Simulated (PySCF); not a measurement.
C5H13NOSi (SMILES CCCN[SiH2]C(C)=O)

Input

```
{"job": {"kind": "nmr", "xc": "PBE0", "basis": "pcSseg-1"}, "charge": 0, "multiplicity": 1}
C     -3.641162    -0.149274    -0.373861
C     -2.198297    -0.549232    -0.095811
C     -1.414158     0.582051     0.573906
N     -0.034415     0.243634     0.817460
Si     1.240607     0.478066    -0.288558
C      2.717454    -0.390569     0.571694
C      4.081069    -0.135291    -0.007141
O      2.549681    -1.117914     1.525721
H     -3.675754     0.711231    -1.038557
H     -4.149552     0.112053     0.551650
H     -4.181270    -0.968218    -0.842567
H     -1.697779    -0.814370    -1.029565
H     -2.177527    -1.427546     0.553345
H     -1.429916     1.464983    -0.068579
H     -1.895153     0.842997     1.523703
H      0.071291    -0.496054     1.498516
H      1.501163     1.913709    -0.441315
H      1.107949    -0.108369    -1.635270
H      4.851702    -0.695679     0.518391
H      4.291318     0.930051     0.055373
H      4.073830    -0.409318    -1.059603
```

Launched as:

```sh
OMP_NUM_THREADS=1 python probes_run.py task.json out
```

Geometry: GFN2-xTB.

These are results of PBE0/pcSseg-1, SCF density, gas phase, non-relativistic in PySCF, not measurements.

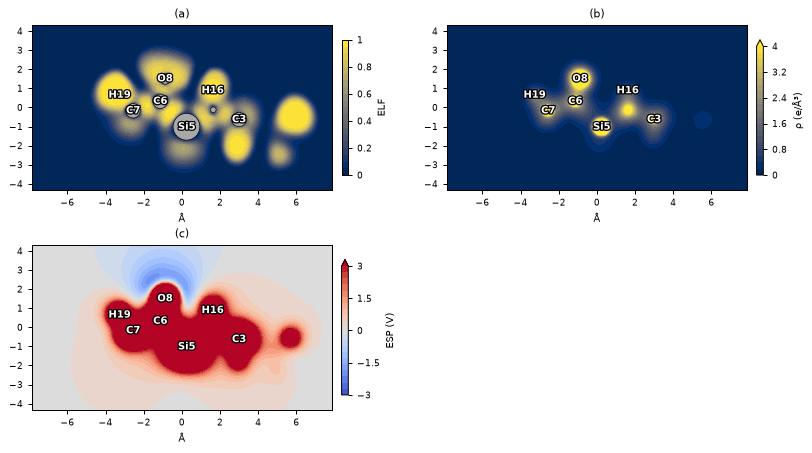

Figure 1. (a) ELF; (b) total electron density; (c) molecular electrostatic potential on the plane of atoms C6, C7 and H19. Grey discs cover the atomic cores in the ELF map.

**Describe what can be read from this map.**

- Atoms in the plane: C, Si, O and H.
- C–O (1.21 Å): the density is about 3.3 e/Å³ at the midpoint; the ELF peaks at about 0.85 between the atoms; a short, multiple covalent bond.
- C–C (1.50 Å): ρ is about 1.7 e/Å³ halfway; the ELF peaks at about 0.95 between the atoms: a covalent bond.
- C–Si (1.92 Å): ρ at the midpoint is about 0.94 e/Å³; the ELF peaks at about 1 between the atoms, as expected for localised, covalent bonding.
- C–H (1.09 Å): ρ at the midpoint is about 2 e/Å³; the ELF climbs to about 1 towards the hydrogen, as it does in any bond to H: a covalent bond by its length.
- The ELF also peaks beside O8, away from the bonds: lone-pair regions.
- In this plane, outside the dense part of the molecule, the potential is most negative (−2.0 V) near O8.

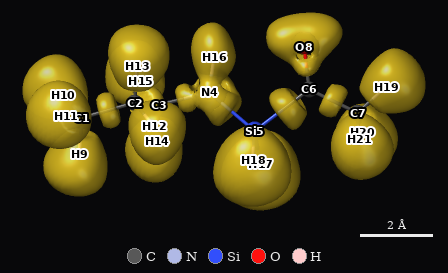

Figure 2. Isosurface of the electron localisation function at 0.75 (yellow), seen across its widest extent. Core shells and regions of very low density are left out.

**Where are the electrons localised?**

At this value the surface marks out three regions between bonded C–C atoms (shared pairs), one region between bonded C–Si atoms (shared pairs), twelve regions around hydrogen nuclei, one region on O in which the atom's valence shell and bonds are merged and one joined region spread over several atoms (H, N), in which their bonds and any lone pairs are merged.


 C–N (1.44 Å): the ELF peaks at about 0.95 between the atoms, as expected for a covalent bond.

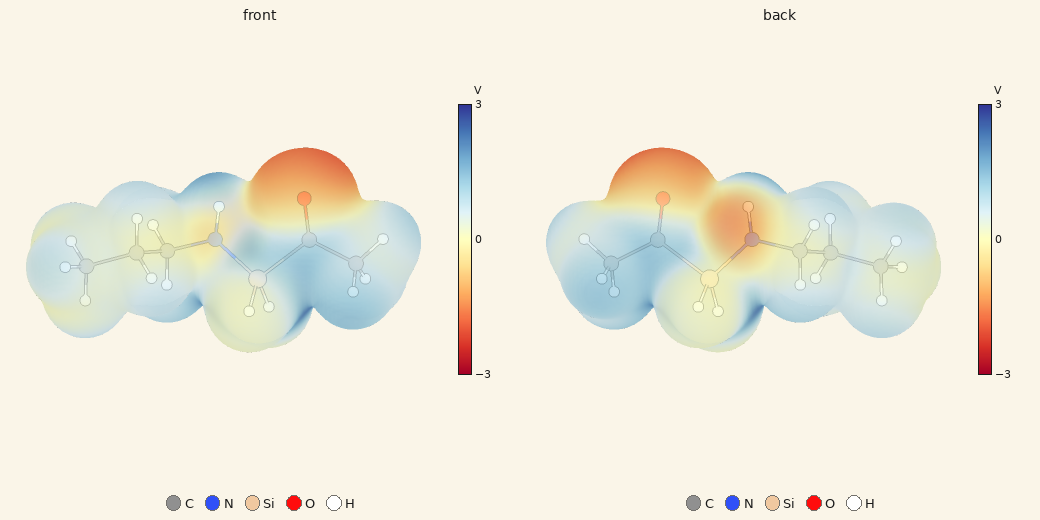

Figure 3. The molecular electrostatic potential painted on the density surface at 0.004 e/bohr³, seen from the front and from behind; the colour scale runs from red (negative) to blue (positive).

**Where is the surface potential most negative and most positive?**

The most negative region (about −1.8 V) lies over O8, the most positive (about +2.1 V) over Si5. O8 is a likely acceptor of a hydrogen bond.

Timing: the PBE0/pcSseg-1 NMR shielding run behind this (21 atoms in its input) needed 86 s (wall time) on one thread of Arm Neoverse N1, with a peak memory of 0.93 GiB. The host was shared with other jobs, which can slow a run.
